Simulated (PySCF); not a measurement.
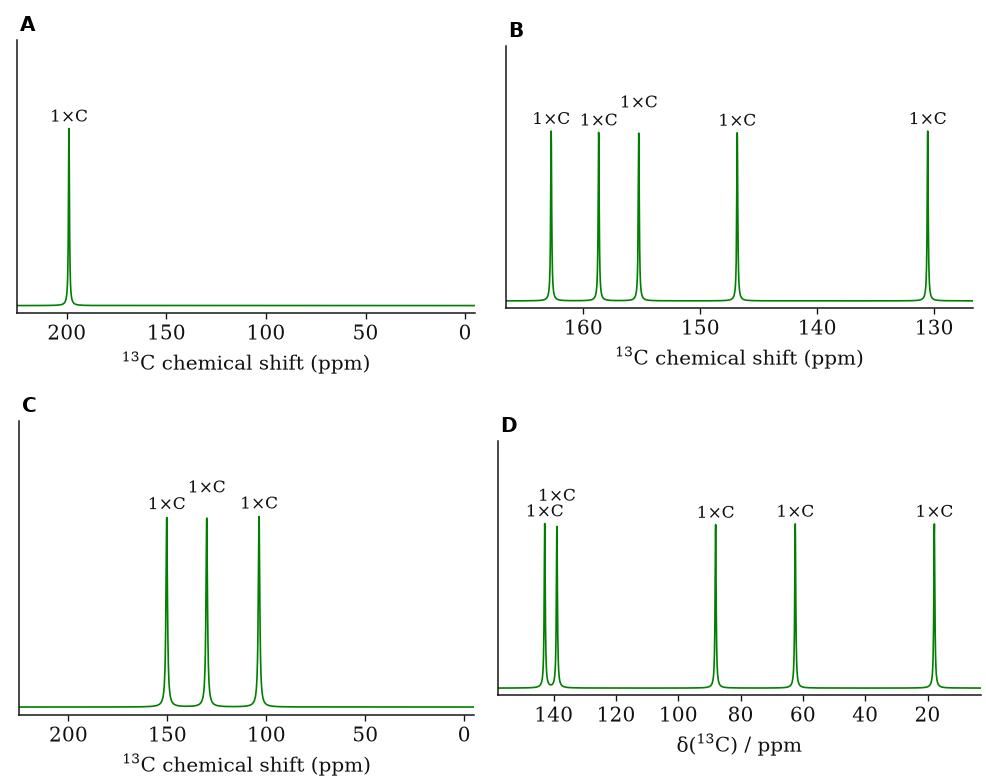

GIAO shifts, PBE0/pcSseg-1 with PySCF 2.14.0, at a GFN2-xTB geometry (no frequency check), against TMS for ¹³C computed at the same level. Gas phase, fully decoupled, line heights follow the number of nuclei, widths are arbitrary (no quadrupolar broadening); values of one conformer, averaged over methyl-type rotors and exact or near symmetry; other conformers aren't averaged in.

> Which panel belongs to which molecule?
1. C₅H₁₀GeO, SMILES CO[C@@H]1C=C[CH2][GeH2]1, singlet
2. C₃H₃F₃O, SMILES C=COC(F)(F)F
3. C₅H₃N₂O₂⁻, SMILES O=C([O-])c1ccnnc1
4. CH₇NPSi⁺, SMILES C=N[SiH2][PH3+]

A: 4 (198.9 (1 C) ppm)
B: 3 (162.8 (1 C), 158.7 (1 C), 155.3 (1 C), 146.8 (1 C), 130.6 (1 C) ppm)
C: 2 (150.4 (1 C), 130.1 (1 C), 103.7 (1 C) ppm)
D: 1 (142.9 (1 C), 139.0 (1 C), 88.0 (1 C), 62.5 (1 C), 17.8 (1 C) ppm)

Limits of at least one run: an anion in a basis that has no diffuse functions; relativity, spin-orbit coupling included, is left out, which matters for Ge nuclei and their neighbours; the tight-binding geometry is rougher than a DFT one and adds to the error.

Cost: 4 timed runs behind this (PBE0/pcSseg-1 NMR shielding; inputs of 10 to 17 atoms) took 11 to 37 s of wall time each, on one thread of Arm Neoverse V1 or Intel Xeon Platinum 8488C. The hosts were shared with other jobs, which can slow a run.
